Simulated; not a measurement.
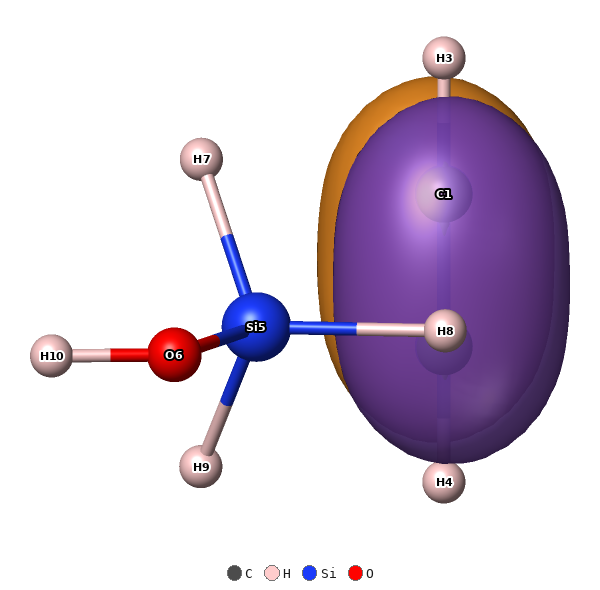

C$_{2}$H$_{2}$···H$_{4}$OSi (SMILES C#C.[SiH3]O). The HOMO−1 at ±0.15 Å⁻³ᐟ² (orange and purple are the two phases), seen at an oblique angle.

Geometry: PBE0-D4/def2-TZVP.

The calculation used RKS PBE0-D4/def2-TZVPPD.

```xyz
10

C     0.9298   -0.0231   -2.1831
C    -0.2547   -0.0395   -2.3589
H     1.9833   -0.0090   -2.0288
H    -1.3076   -0.0546   -2.5168
Si   -0.1671   -0.0903    1.1305
O    -0.4079   -0.1855    2.7615
H     1.0899    0.6432    0.8187
H    -0.0810   -1.4912    0.6647
H    -1.2965    0.6144    0.4646
H    -0.4883    0.6356    3.2474
```

### What is the character of this orbital?

Its weight (Hirshfeld) is mainly on C1 (about 45 %) and C2 (about 45 %); π-bonding across C1–C2. Its energy is −8.57 eV.

The PBE0-D4/def2-TZVPPD run behind this (10 atoms in its input) took 2.6 s of wall time on 4 threads of Arm Neoverse V2. The host was shared with other jobs. The program was a development build.
